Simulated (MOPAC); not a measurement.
**PM6-DH+ run of C2H7N (ethanamine)**

Aim: the vertical ionisation energy of C2H7N (ethanamine) at PM6-DH+, from 2 runs. 

The calculation is run with MOPAC 23.2.5.

1 further run of the same task is left out (set aside as unsound or not needed).

**1. The system as given**

C2H7N has 10 atoms, charge 0, and is taken as a singlet. SMILES: `CCN`. Geometry: optimised at PM6-DH+. This is one conformer, not always the lowest.

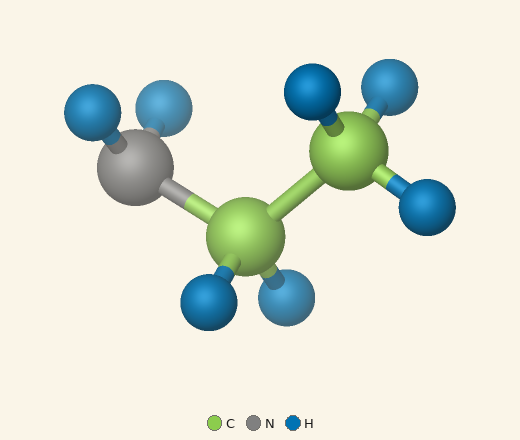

The structure, seen from a chosen angle (carbon green, nitrogen grey, hydrogen blue).

**2. The harmonic vibrations at PM6-DH+**

c2h7n.mop

```
THERMO FORCE PM6-DH+ AUX(PRECISION=6) THREADS=1
frequencies of C2H7N
CCN
C     -0.794718 1     0.496883 1    -0.517693 1
C      0.067986 1    -0.666953 1    -0.021538 1
N      1.208503 1    -0.267170 1     0.844005 1
H     -1.615497 1     0.136859 1    -1.148764 1
H     -0.216786 1     1.208254 1    -1.117507 1
H     -1.246747 1     1.053390 1     0.310439 1
H      0.479122 1    -1.233327 1    -0.887464 1
H     -0.557686 1    -1.388769 1     0.550445 1
H      0.878831 1     0.225818 1     1.668344 1
H      1.828318 1     0.368638 1     0.351224 1
```

Command:

```bash
$ mopac c2h7n.mop
```

c2h7n.out:

```text
MOPAC v23.2.5
PM6-DH+ CALCULATION RESULTS
[...]
           Empirical Formula: C2 H7 N  =    10 atoms
      MOLECULAR POINT GROUP   :   Cs
[...]
 DIPOLE           X         Y         Z       TOTAL
 POINT-CHG.    -0.862    -0.446     0.000     0.970
 HYBRID        -1.190     0.422     0.000     1.262
 SUM           -2.051    -0.025     0.001     2.051
          GRADIENT NORM =   0.01133
[...]
          ZERO POINT ENERGY      52.564 KCAL/MOL
[...]
 FREQUENCY           156.75         C  1 -- H  4         +26.5% (327.2%)      0.0%
[...]
 FREQUENCY           245.04         N  3 -- H  9         +32.8% (221.2%)      3.4%
[...]
 FREQUENCY          2730.34         C  2 -- H  7         +47.3% ( 67.9%)     96.6%
[...]
 FREQUENCY          2791.85         C  1 -- H  4         +33.7% ( 55.9%)     95.8%
[...]
 FREQUENCY          2806.55         N  3 -- H 10         +49.3% ( 71.7%)     97.2%
[...]
 FREQUENCY          2848.26         N  3 -- H  9         +49.6% ( 69.2%)     97.9%
[...]
   TEMP. (K)   PARTITION FUNCTION   H.O.F.    ENTHALPY  HEAT CAPACITY ENTROPY
                                   KCAL/MOL   CAL/MOLE    CAL/K/MOL  CAL/K/MOL
 298.00  VIB.     0.3357D+01                  1086.8269     8.4871     6.0538
         ROT.     0.1900D+05                   888.2803     2.9808    22.5594
         INT.     0.6380D+05                  1975.1072    11.4679    28.6133
         TRA.     0.2927D+27                  1480.4672     4.9680    37.3411
         TOT.                      -11.360    3455.5744    16.4359    65.9544
 200.00  VIB.     0.1893D+01                   440.5249     4.9443     3.4706
         ROT.     0.1045D+05                   596.1613     2.9808    21.3708
[...]
           FORCE CONSTANT IN CARTESIAN COORDINATES (Millidynes/A)
    ATOM   CHEMICAL       X               Y               Z
   NUMBER   SYMBOL  FORCE CONSTANT  FORCE CONSTANT  FORCE CONSTANT
      1       C        7.059909        6.406321        6.324851
      2       C        7.029934        7.551087        6.711325
      3       N        3.288264        7.952790        6.699697
      4       H        1.184264        3.657495        0.525209
      5       H        1.231101        1.287312        2.866528
      6       H        1.231186        1.287364        2.866391
      7       H        1.151484        1.633495        2.735301
      8       H        1.151410        1.633440        2.735430
      9       H        0.632493        2.015386        3.245007
     10       H        0.632429        2.015326        3.245131
[...]
 * JOB ENDED NORMALLY *
[...]
```

Wall time 0.08 s (1 thread of Arm Neoverse V1, shared host).

**3. The doublet cation: a single-point energy at PM6-DH+**

input.mop

```
PM6-DH+ UHF 1SCF DISP CHARGE=1 DOUBLET AUX(PRECISION=9) THREADS=1


C     -0.794718 1     0.496883 1    -0.517693 1
C      0.067986 1    -0.666953 1    -0.021538 1
N      1.208503 1    -0.267170 1     0.844005 1
H     -1.615497 1     0.136859 1    -1.148764 1
H     -0.216786 1     1.208254 1    -1.117507 1
H     -1.246747 1     1.053390 1     0.310439 1
H      0.479122 1    -1.233327 1    -0.887464 1
H     -0.557686 1    -1.388769 1     0.550445 1
H      0.878831 1     0.225818 1     1.668344 1
H      1.828318 1     0.368638 1     0.351224 1
```

Command:

```bash
$ mopac input.mop
```

input.out:

```text
MOPAC v23.2.5
PM6-DH+ CALCULATION RESULTS
[...]
           Empirical Formula: C2 H7 N  =    10 atoms
      MOLECULAR POINT GROUP   :   Cs
[...]
     SCF FIELD WAS ACHIEVED
[...]
                              SUM =        197.35403 KCAL/MOL = FINAL HEAT OF FORMATION
          TOTAL ENERGY            =       -511.05366 EV
          ELECTRONIC ENERGY       =      -1676.60826 EV
          CORE-CORE REPULSION     =       1165.55460 EV
          COSMO AREA              =         91.78 SQUARE ANGSTROMS
          COSMO VOLUME            =         74.12 CUBIC ANGSTROMS
          IONIZATION POTENTIAL    =         17.828367 EV
          ALPHA SOMO LUMO (EV)    =        -17.851 -4.395
          BETA  SOMO LUMO (EV)    =        -17.828 -8.659
          NO. OF ALPHA ELECTRONS  =         10
          NO. OF BETA  ELECTRONS  =          9
          MOLECULAR WEIGHT        =         45.0840         POINT GROUP:  Cs
[...]
                             CARTESIAN COORDINATES
   1    C       -0.794718000     0.496883000    -0.517693000
   2    C        0.067986000    -0.666953000    -0.021538000
   3    N        1.208503000    -0.267170000     0.844005000
   4    H       -1.615497000     0.136859000    -1.148764000
   5    H       -0.216786000     1.208254000    -1.117507000
   6    H       -1.246747000     1.053390000     0.310439000
   7    H        0.479122000    -1.233327000    -0.887464000
   8    H       -0.557686000    -1.388769000     0.550445000
   9    H        0.878831000     0.225818000     1.668344000
  10    H        1.828318000     0.368638000     0.351224000
           Empirical Formula: C2 H7 N  =    10 atoms
[...]
              NET ATOMIC CHARGES AND DIPOLE CONTRIBUTIONS
  ATOM NO.   TYPE          CHARGE      No. of ELECS.   s-Pop       p-Pop
    1          C          -0.438107        4.4381     1.08943     3.34868
    2          C          -0.260954        4.2610     1.11720     3.14375
    3          N           0.161576        4.8384     1.47272     3.36570
    4          H           0.223574        0.7764     0.77643
    5          H           0.185509        0.8145     0.81449
    6          H           0.185514        0.8145     0.81449
    7          H           0.216673        0.7833     0.78333
    8          H           0.216658        0.7833     0.78334
    9          H           0.254781        0.7452     0.74522
   10          H           0.254775        0.7452     0.74522
 DIPOLE           X         Y         Z       TOTAL
 POINT-CHG.     1.892     0.320     1.399     2.375
 HYBRID         0.388     0.176     0.299     0.521
 SUM            2.281     0.497     1.698     2.887
[...]
                    (S**2)  =    0.761607
[...]
 * JOB ENDED NORMALLY *
[...]
```

Run time: 0.04 s. Hardware: 1 thread of Arm Neoverse V1, shared host.

**4. What came out**

At PM6-DH+:

```
                                          quantity           value
                 run 2, PM6-DH+: heat of formation  -11.4 kcal/mol
        run 2, PM6-DH+: lowest harmonic wavenumber        157 cm⁻¹
       run 2, PM6-DH+: highest harmonic wavenumber       2848 cm⁻¹
                 run 2, PM6-DH+: zero-point energy    219.9 kJ/mol
                      doublet cation: total energy    -18.78088 Eh
        doublet cation: HOMO energy (over α and β)       -17.83 eV
        doublet cation: LUMO energy (over α and β)        -8.66 eV
                 doublet cation: dispersion energy    -0.79 kJ/mol
                 doublet cation: heat of formation  197.4 kcal/mol
                              doublet cation: ⟨S²⟩           0.762
vertical ionisation energy (to the doublet cation)        9.051 eV
```

Removing an electron at fixed nuclei costs 9.05 eV (209 kcal/mol). All 24 modes (run 2, PM6-DH+) are real, so the shape is a minimum at this level.
